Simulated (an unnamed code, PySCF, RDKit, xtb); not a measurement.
# CH2BLiZn: a search for the lowest isomer, part 2 of 2

Task: start from the formula CH2BLiZn, draw up candidate structures, narrow them down in stages, and characterise the one that lies lowest at 298.15 K.

xtb, the unnamed code and PySCF; isolated molecules. Earlier steps stand in the parts before.

### Step 10. c895a at CCSD(T)/def2-TZVP

File input.yaml:

```yaml
crystal:
  periodic: [false, false, false]
  atoms:
    - {symbol: C, position_ang: [-1.063398, -1.772950, -2.223174]}
    - {symbol: B, position_ang: [-0.014065, -2.391953, -1.694845]}
    - {symbol: Li, position_ang: [-2.009276, -3.550161, -2.107041]}
    - {symbol: Zn, position_ang: [-2.971479, -2.039973, 0.013331]}
    - {symbol: H, position_ang: [-1.735687, -1.093921, -2.712049]}
    - {symbol: H, position_ang: [0.820946, -3.038882, -1.170368]}
basis:
  gaussian:
    orbitals: def2-TZVP
correlation:
  method: ccsd_t
  frozen_orbitals: {H: 0, C: 1, Zn: 5, B: 1, Li: 0}
```

Run with:

```
$ dft run input.yaml --threads 2 --pin off --max-ram 4350MiB --events-out events.jsonl --progress --plain --runs-dir runs
```

The log of the run, shortened:

```text
Warning: RAYON_NUM_THREADS=2 ignored (pool sized by the plan → 2); use --threads N
Functional definition: HF
  name "HF"
[...]
1051 factors; integrals over basis functions are off by at most 5.4e-4 eV
[...]
mean field -50311.81413811 eV, -1848.9250670030 hartree, gradient 1.3e-6 eV, S^2 0.000000; 2 other end points of the search recorded, 0 dependent functions left out
7 core orbitals not correlated: weight in the atoms' cores, before any rotation towards them, 1.000 or more for the frozen orbitals, at most 0.000 for the correlated occupied ones
reference -50311.81413811 eV, -1848.9250670030 hartree; 16, 16 occupied and 113, 113 virtual orbitals, 1051 factors
second order -26.30130532 eV of doubles, -0.00000000 eV of singles
cycle   1  -23.49088313 eV  change     2.8e0 eV  update   1.5e-1
[...]
cycle  12  -24.82382412 eV  change   -1.4e-5 eV  update   1.0e-5
perturbative correction -0.78247060 eV, -0.0287552641 hartree
Total energy: -50337.42043283 eV, -1849.8660809774 hartree
```

Wall time 34 s (2 threads of Arm Neoverse V1, shared host); peak memory 0.93 GiB.

### Step 11. The ranking

Energies in kcal/mol from c258a; G adds the thermal terms to the CCSD(T)/def2-TZVP energy.

| label | SMILES | spin | PBE0-D4/def2-TZVP | HF/def2-TZVP | MP2/def2-TZVP | CCSD(T)/def2-TZVP | G | share at equilibrium | T1 |
| --- | --- | --- | --- | --- | --- | --- | --- | --- | --- |
| c258a | [ZnH][C]1[Li][BH]1 ‡ | singlet | 0.0 | 0.0 | 0.0 | 0.0 | 0.0 | 99.6 % | 0.016 |
| c895a | [Zn][Li]1[BH][CH]1 ‡ | singlet | 1.2 | -0.2 | 8.7 | 3.1 | 3.3 | 0.4 % | 0.016 |
| c923a | [ZnH][B]1[Li][CH]1 ‡ | singlet | 6.0 | 9.3 | 7.7 | 6.7 | 7.5 | < 0.1 % | 0.016 |

‡ marks the bonded skeleton alone, with all bonds drawn single: no Lewis structure was assigned that passes a check against the bond lengths.

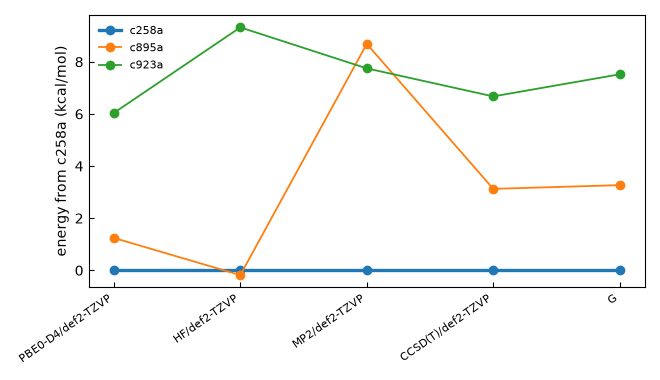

The finalists at each level, measured from c258a.

Lowest found: c258a, `[ZnH][C]1[Li][BH]1` ‡, a singlet of point group Cs. Bond lengths: C1–B2 1.346 Å, C1–Li3 1.920 Å, C1–Zn4 1.858 Å, Zn4–H5 1.540 Å, B2–H6 1.181 Å. Angles: B2–C1–Li3 93.0°, B2–C1–Zn4 150.3°, Li3–C1–Zn4 116.7°, C1–B2–H6 176.7°, C1–Zn4–H5 179.3°.

```xyz
6

C    -1.0261   -2.2284   -1.6036
B    -0.6744   -1.0033   -1.1715
Li    0.7749   -2.8872   -1.5147
Zn   -2.3255   -3.4250   -2.1799
H    -3.3895   -4.4292   -2.6594
H    -0.3015    0.0500   -0.7886
```

‡ marks the bonded skeleton alone, with all bonds drawn single: no Lewis structure was assigned that passes a check against the bond lengths.

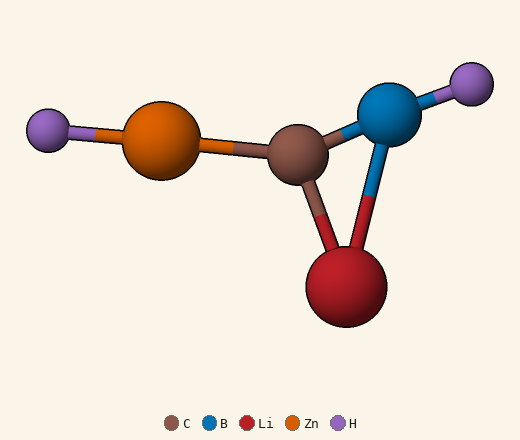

The lowest structure found, seen from a chosen angle (carbon brown, boron blue, lithium red, zinc orange, hydrogen purple).

### Step 12. Density, orbitals and dipole (PBE0/def2-TZVPD)

File input.yaml:

```yaml
crystal:
  periodic: [false, false, false]
  atoms:
    - {symbol: C, position_ang: [-1.026060, -2.228426, -1.603628]}
    - {symbol: B, position_ang: [-0.674381, -1.003273, -1.171496]}
    - {symbol: Li, position_ang: [0.774860, -2.887203, -1.514748]}
    - {symbol: Zn, position_ang: [-2.325481, -3.424961, -2.179918]}
    - {symbol: H, position_ang: [-3.389537, -4.429215, -2.659419]}
    - {symbol: H, position_ang: [-0.301532, 0.050005, -0.788594]}
basis:
  gaussian:
    orbitals: def2-TZVPD
hamiltonian:
  xc: {name: PBE0}
magnetization:
  spin_polarized: false
  initial_magnetization: 0
output: {forces: true, orbitals: {seedname: orbitals}}
```

Run with:

```
$ dft run input.yaml --threads 2 --pin off --max-ram 4350MiB --events-out events.jsonl --progress --plain --runs-dir runs
```

The log of the run, shortened:

```text
Warning: RAYON_NUM_THREADS=2 ignored (pool sized by the plan → 2); use --threads N
[... 2 set-up lines as earlier in the session ...]
[...]
1143 factors; their error is unknown
[...]
mean field -50359.71821857 eV, -1850.6855094895 hartree, gradient 4.4e-5 eV, S^2 0.000000; 0 other end points of the search recorded, 0 dependent functions left out
[...]
reference -50359.71826250 eV, -1850.6855111037 hartree; 23, 23 occupied and 137, 137 virtual orbitals, 1143 factors
[...]
Atom 1 at    -0.674381    -1.003273    -1.171496 Å, force     0.010158     0.009315     0.004543 eV/Å
Atom 2 at     0.774860    -2.887203    -1.514748 Å, force     0.008335    -0.001801     0.000790 eV/Å
Atom 3 at    -2.325481    -3.424961    -2.179918 Å, force    -0.011523    -0.016070    -0.006948 eV/Å
Atom 4 at    -3.389537    -4.429215    -2.659419 Å, force    -0.001337     0.002041     0.000494 eV/Å
Atom 5 at    -0.301532     0.050005    -0.788594 Å, force    -0.002074     0.003959     0.000846 eV/Å
Dipole moment:     1.199358    -0.411635     0.067517 e Å
```

Wall time 4.2 s (2 threads of Arm Neoverse V1, shared host).

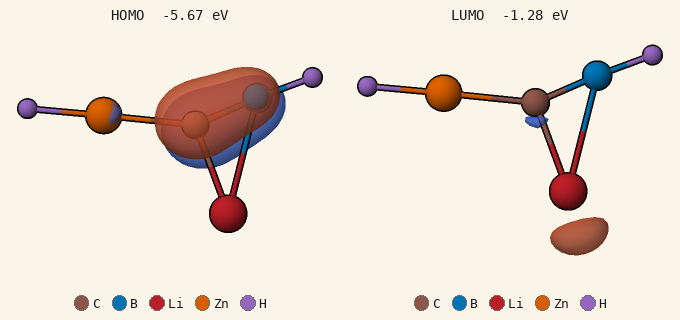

Frontier orbitals of this run, surfaces at ±0.2 Å^-3/2.

### Step 13. Frequencies after a tight-binding relaxation (GFN2-xTB)

File start.xyz:

```xyz
6
c258a
C     -1.026060    -2.228426    -1.603628
B     -0.674381    -1.003273    -1.171496
Li     0.774860    -2.887203    -1.514748
Zn    -2.325481    -3.424961    -2.179918
H     -3.389537    -4.429215    -2.659419
H     -0.301532     0.050005    -0.788594
```

Run with:

```
$ xtb start.xyz --gfn 2 --ohess tight
```

The log of the run, shortened:

```text
[...]
         ::                     SUMMARY                     ::
         :::::::::::::::::::::::::::::::::::::::::::::::::::::
         :: total energy              -5.105546766057 Eh    ::
         :: gradient norm              0.000055066355 Eh/a0 ::
         :: HOMO-LUMO gap              2.635110439321 eV    ::
         ::.................................................::
         :: SCC energy                -5.193201018241 Eh    ::
         :: -> isotropic ES            0.077461151988 Eh    ::
         :: -> anisotropic ES          0.012641988323 Eh    ::
         :: -> anisotropic XC         -0.000419827304 Eh    ::
         :: -> dispersion             -0.002744766585 Eh    ::
         :: repulsion energy           0.087654252184 Eh    ::
         :: add. restraining           0.000000000000 Eh    ::
         :: total charge               0.000000000000 e     ::
         :::::::::::::::::::::::::::::::::::::::::::::::::::::
[...]
          | TOTAL ENERGY               -5.105546766047 Eh   |
          | TOTAL ENTHALPY             -5.077414874441 Eh   |
          | TOTAL FREE ENERGY          -5.115496110408 Eh   |
          | GRADIENT NORM               0.000054990706 Eh/α |
[...]
```

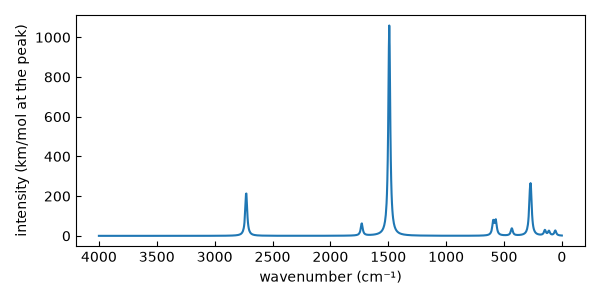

Harmonic infrared spectrum, unscaled, lines broadened by 10 cm⁻¹.

### Step 14. Electronic excitations (TD-CAM-B3LYP/def2-SVPD)

An in-house driver calls PySCF's response routines at TD-CAM-B3LYP/def2-SVPD; it has no typed input.

The log of the run:

```text
coarse grid: 27832 points
cycle   1  E = -1850.6199078032  dE = -3.072e-02  |g| = 8.031e-01  |ddm| = 3.810e+00
cycle   2  E = -1850.4635332828  dE =  1.564e-01  |g| = 1.110e+00  |ddm| = 2.643e+00
cycle   3  E = -1850.7728404791  dE = -3.093e-01  |g| = 7.268e-02  |ddm| = 1.667e+00
cycle   4  E = -1850.7736431592  dE = -8.027e-04  |g| = 6.592e-02  |ddm| = 2.220e-01
cycle   5  E = -1850.7745518908  dE = -9.087e-04  |g| = 8.447e-03  |ddm| = 8.534e-02
cycle   6  E = -1850.7745727511  dE = -2.086e-05  |g| = 2.607e-03  |ddm| = 1.609e-02
cycle   7  E = -1850.7745767660  dE = -4.015e-06  |g| = 9.176e-04  |ddm| = 8.103e-03
final grid: 57048 points
cycle   8  E = -1850.7745189820  dE = -4.291e-07  |g| = 8.929e-04  |ddm| = 3.080e-03
cycle   9  E = -1850.7745189448  dE =  3.716e-08  |g| = 1.132e-03  |ddm| = 2.414e-03
cycle  10  E = -1850.7745192603  dE = -3.155e-07  |g| = 1.435e-04  |ddm| = 1.270e-03
cycle  11  E = -1850.7745192705  dE = -1.019e-08  |g| = 5.292e-05  |ddm| = 2.293e-04
cycle  12  E = -1850.7745192747  dE = -4.203e-09  |g| = 2.321e-05  |ddm| = 2.343e-04
cycle  13  E = -1850.7745192748  dE = -1.323e-10  |g| = 5.874e-06  |ddm| = 4.556e-05
converged SCF energy = -1850.7745192748

Static polarisability (au): isotropic 71.138, principal 56.504 61.283 95.626

Singlet excitations
state   eV       nm        f      main configurations
  1   3.3289    372.4   0.02814   H->L 0.93
  2   3.6633    338.4   0.00031   H->L+1 0.81, H->L+7 0.09
  3   4.0684    304.7   0.04411   H-1->L 0.93
  4   4.4290    279.9   0.00409   H-1->L+1 0.52, H->L+3 0.28
  5   5.0817    244.0   0.00136   H-1->L+3 0.61, H-1->L+2 0.28, H-1->L+9 0.09
  6   5.1659    240.0   0.11730   H->L+2 0.77, H->L+3 0.14
  7   5.3853    230.2   0.31010   H->L+3 0.50, H-1->L+1 0.38
  8   5.4915    225.8   0.02471   H->L+7 0.56, H->L+5 0.16, H->L+6 0.10

Triplet excitations (Tamm-Dancoff, eV): 3.2682 3.5059 3.7720
```

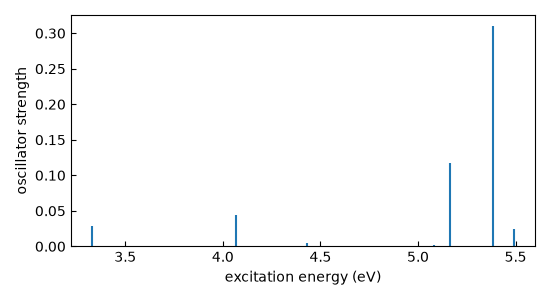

Vertical excitations as sticks.

The roots found:

| excited state | energy (eV) | strength |
| --- | --- | --- |
| 1 | 3.329 | 0.0281 |
| 2 | 3.663 | 0.0003 |
| 3 | 4.068 | 0.0441 |
| 4 | 4.429 | 0.0041 |
| 5 | 5.082 | 0.0014 |
| 6 | 5.166 | 0.1173 |
| 7 | 5.385 | 0.3101 |
| 8 | 5.492 | 0.0247 |

### Step 15. NMR shieldings (GIAO PBE0/pcSseg-1)

An in-house driver calls PySCF's response routines at GIAO PBE0/pcSseg-1; it has no typed input.

The log of the run:

```text
coarse grid: 27832 points
cycle   1  E = -1850.2478365515  dE = -7.434e-02  |g| = 1.212e+00  |ddm| = 2.337e+00
cycle   2  E = -1849.6961203944  dE =  5.517e-01  |g| = 2.215e+00  |ddm| = 2.012e+00
cycle   3  E = -1850.4539179895  dE = -7.578e-01  |g| = 9.517e-02  |ddm| = 1.484e+00
cycle   4  E = -1850.4528133489  dE =  1.105e-03  |g| = 1.375e-01  |ddm| = 1.810e-01
cycle   5  E = -1850.4564875109  dE = -3.674e-03  |g| = 2.106e-02  |ddm| = 9.319e-02
cycle   6  E = -1850.4566054721  dE = -1.180e-04  |g| = 4.884e-03  |ddm| = 1.961e-02
cycle   7  E = -1850.4566119879  dE = -6.516e-06  |g| = 1.799e-03  |ddm| = 6.351e-03
final grid: 57048 points
cycle   8  E = -1850.4565755849  dE =  1.045e-06  |g| = 2.679e-03  |ddm| = 4.401e-03
cycle   9  E = -1850.4565722678  dE =  3.317e-06  |g| = 4.875e-03  |ddm| = 6.228e-03
cycle  10  E = -1850.4565777160  dE = -5.448e-06  |g| = 8.590e-04  |ddm| = 3.483e-03
cycle  11  E = -1850.4565778555  dE = -1.395e-07  |g| = 2.805e-05  |ddm| = 5.845e-04
cycle  12  E = -1850.4565778557  dE = -1.867e-10  |g| = 1.292e-05  |ddm| = 2.812e-05
converged SCF energy = -1850.4565778557

GIAO shielding tensors (ppm)
atom      isotropic    diamagn.    paramagn.     s11        s22        s33       span
  0 C       99.746     264.757    -165.010     -4.828     36.997    267.070    271.898
  1 B       78.622     200.571    -121.949     12.464     20.474    202.927    190.463
  2 Li      86.696     100.924     -14.227     77.878     78.226    103.985     26.107
  3 Zn    1591.989    2519.873    -927.884   1137.864   1157.710   2480.393   1342.529
  4 H       27.459      27.461      -0.002     20.295     20.501     41.582     21.287
  5 H       29.844      29.879      -0.035     26.079     26.157     37.295     11.216
```

Isotropic shieldings (absolute, not shifts):

| atoms | shielding (ppm) |
| --- | --- |
| C1 | 99.7 |
| B2 | 78.6 |
| Li3 | 86.7 |
| Zn4 | 1592.0 |
| H5 | 27.46 |
| H6 | 29.84 |

### Step 16. The cation at the same geometry (PBE0/def2-TZVPD)

File input.yaml:

```yaml
crystal:
  periodic: [false, false, false]
  atoms:
    - symbol: C
      position_ang: [-1.026060, -2.228426, -1.603628]
    - symbol: B
      position_ang: [-0.674381, -1.003273, -1.171496]
    - symbol: Li
      position_ang: [0.774860, -2.887203, -1.514748]
    - symbol: Zn
      position_ang: [-2.325481, -3.424961, -2.179918]
    - symbol: H
      position_ang: [-3.389537, -4.429215, -2.659419]
    - symbol: H
      position_ang: [-0.301532, 0.050005, -0.788594]
basis:
  gaussian:
    orbitals: def2-TZVPD
total_charge: 1
magnetization:
  spin_polarized: true
  initial_magnetization: 1
hamiltonian:
  xc: pbe0
```

Run with:

```
$ dft run input.yaml --threads 2 --pin off --max-ram 4350MiB --events-out events.jsonl --progress --plain --runs-dir runs
```

The log of the run, shortened:

```text
Warning: RAYON_NUM_THREADS=2 ignored (pool sized by the plan → 2); use --threads N
[... 2 set-up lines as earlier in the session ...]
[...]
1143 factors; their error is unknown
[...]
mean field -50352.14161487 eV, -1850.4070744391 hartree, gradient 2.1e-5 eV, S^2 0.753239; 2 other end points of the search recorded, 0 dependent functions left out
reference -50352.14165183 eV, -1850.4070757975 hartree; 23, 22 occupied and 137, 138 virtual orbitals, 1143 factors
Total energy: -50352.14165183 eV, -1850.4070757975 hartree
```

Wall time 7.5 s (2 threads of Arm Neoverse V1, shared host).

Difference from the parent: 7.58 eV.

### Step 17. The anion at the same geometry (PBE0/def2-TZVPD)

input.yaml, as its differences from that of step 16:

```diff
@@ -18,3 +18,3 @@
     orbitals: def2-TZVPD
-total_charge: 1
+total_charge: -1
 magnetization:
@@ -23,2 +23,4 @@
 hamiltonian:
-  xc: pbe0
+  xc: {name: PBE0}
+scf:
+  lower_state_search: "off"
```

Run with:

```
$ dft run input.yaml --threads 2 --pin off --max-ram 4350MiB --events-out events.jsonl --progress --plain --runs-dir runs
```

The log of the run, shortened:

```text
Warning: RAYON_NUM_THREADS=2 ignored (pool sized by the plan → 2); use --threads N
[... 2 set-up lines as earlier in the session ...]
[...]
1143 factors; their error is unknown
[...]
mean field -50360.23435727 eV, -1850.7044772368 hartree, gradient 4.7e-6 eV, S^2 0.750230; 0 other end points of the search recorded, 0 dependent functions left out
reference -50360.23440553 eV, -1850.7044790102 hartree; 24, 23 occupied and 136, 137 virtual orbitals, 1143 factors
Total energy: -50360.23440553 eV, -1850.7044790102 hartree
Checks for a lower state left out: stability, starts, cluster_reference, orbital_swaps, neighbouring_geometries, increment
```

Run time: 4.2 s. Hardware: 2 threads of Arm Neoverse V1, shared host.

Parent less the species with the added electron: 0.52 eV.

### Step 18. The triplet at the same geometry (PBE0/def2-TZVPD)

File input.yaml:

```yaml
crystal:
  periodic: [false, false, false]
  atoms:
    - {symbol: C, position_ang: [-1.026060, -2.228426, -1.603628]}
    - {symbol: B, position_ang: [-0.674381, -1.003273, -1.171496]}
    - {symbol: Li, position_ang: [0.774860, -2.887203, -1.514748]}
    - {symbol: Zn, position_ang: [-2.325481, -3.424961, -2.179918]}
    - {symbol: H, position_ang: [-3.389537, -4.429215, -2.659419]}
    - {symbol: H, position_ang: [-0.301532, 0.050005, -0.788594]}
basis:
  gaussian: {orbitals: def2-TZVPD}
magnetization: {spin_polarized: true, initial_magnetization: 2}
hamiltonian: {xc: {name: PBE0}}
```

Run with:

```
$ dft run input.yaml --threads 2 --pin off --max-ram 4350MiB --events-out events.jsonl --progress --plain --runs-dir runs
```

The log of the run, shortened:

```text
Warning: RAYON_NUM_THREADS=2 ignored (pool sized by the plan → 2); use --threads N
[... 2 set-up lines as earlier in the session ...]
[...]
1143 factors; their error is unknown
[...]
mean field -50356.51712771 eV, -1850.5678715701 hartree, gradient 9.6e-6 eV, S^2 2.003759; 8 other end points of the search recorded, 0 dependent functions left out
reference -50356.51717076 eV, -1850.5678731522 hartree; 24, 22 occupied and 136, 138 virtual orbitals, 1143 factors
Total energy: -50356.51717076 eV, -1850.5678731522 hartree
```

It took 26 s on 2 threads of Arm Neoverse V1, shared host; peak memory 0.63 GiB.

It lies 3.20 eV above the singlet.

### Step 19. Stability of the closed-shell solution (PBE0/def2-SVP)

File run.py:

```python
from pyscf import gto, dft

system = gto.M(
    atom='''
C   -1.026060  -2.228426  -1.603628
B   -0.674381  -1.003273  -1.171496
Li   0.774860  -2.887203  -1.514748
Zn  -2.325481  -3.424961  -2.179918
H   -3.389537  -4.429215  -2.659419
H   -0.301532   0.050005  -0.788594
''',
    basis='def2-svp',
    verbose=3,
    charge=0,
    spin=0,
    max_memory=3100,
)

mf = dft.RKS(system, xc='pbe0')
mf = mf.density_fit(auxbasis='def2-universal-jkfit')
mf.max_cycle = 100
mf.grids.level = 3
mf.kernel()
if not mf.converged:
    mf = mf.newton().run(mf.mo_coeff, mf.mo_occ)

etot = mf.e_tot
print('Final energy', etot)
mo_i, mo_e, stable_i, stable_e = mf.stability(internal=True, external=True, return_status=True)
print('stable: internal', stable_i, 'external', stable_e)
```

Run with:

```
$ OMP_NUM_THREADS=2 python run.py
```

The log of the run:

```text
converged SCF energy = -1850.34927388562
Final energy -1850.349273885619
<class 'pyscf.df.df_jk.DFRKS'> wavefunction is stable in the internal stability analysis
<class 'pyscf.df.df_jk.DFRKS'> wavefunction is stable in the real -> complex stability analysis
<class 'pyscf.df.df_jk.DFRKS'> wavefunction is stable in the RHF/RKS -> UHF/UKS stability analysis
stable: internal True external True
```

### Step 20. What came out

What follows sums up all 2 parts.

| quantity | value |
| --- | --- |
| lowest structure found | [ZnH][C]1[Li][BH]1 ‡, singlet, Cs |
| next finalist | [Zn][Li]1[BH][CH]1 ‡, singlet, 3.3 kcal/mol higher in G |
| share at equilibrium, among the finalists | 99.6 % |
| funnel | 46 starts, 23 minima at GFN2-xTB, 19 screening runs, 6 relaxed, 3 ranked |
| harmonic wavenumbers, lowest and highest (PBE0-D4/def2-TZVP) | 110 and 2786 cm⁻¹ |
| rotational constants, same geometry | 0.6371, 0.1117, 0.09502 cm⁻¹ |
| dipole moment (PBE0/def2-TZVPD) | 6.10 D |
| HOMO energy (PBE0/def2-TZVPD) | -5.67 eV |
| LUMO energy (PBE0/def2-TZVPD) | -1.28 eV |
| HOMO–LUMO gap (PBE0/def2-TZVPD) | 4.39 eV |
| lowest excitation (TD-CAM-B3LYP/def2-SVPD) | 3.33 eV (f = 0.028) |
| strongest of the states computed, same level | 5.39 eV (f = 0.310) |
| lowest triplet excitation, same level, Tamm-Dancoff | 3.27 eV |
| vertical ionisation energy | 7.58 eV |
| vertical electron affinity | 0.52 eV |
| vertical triplet less singlet | +3.20 eV |

**Reading.** The lowest structure found is `[ZnH][C]1[Li][BH]1` ‡. The margin, 3.3 kcal/mol, is modest. PBE0-D4/def2-TZVP and MP2/def2-TZVP already put its bonding pattern lowest among the structures in one piece; HF/def2-TZVP favours the singlet [Zn][Li]1[BH][CH]1 ‡. Lowest found is not proven lowest: the search is finite, and each finalist counts with one conformer. Patterns outside the rules of the enumeration were met only by chance. Bonds to the alkali or alkaline-earth atom are largely ionic, and its place along soft bends is ill-defined. The lowest isomer need not be the one that is made and kept in a bottle, which depends on barriers.

‡ marks the bonded skeleton alone, with all bonds drawn single: no Lewis structure was assigned that passes a check against the bond lengths.
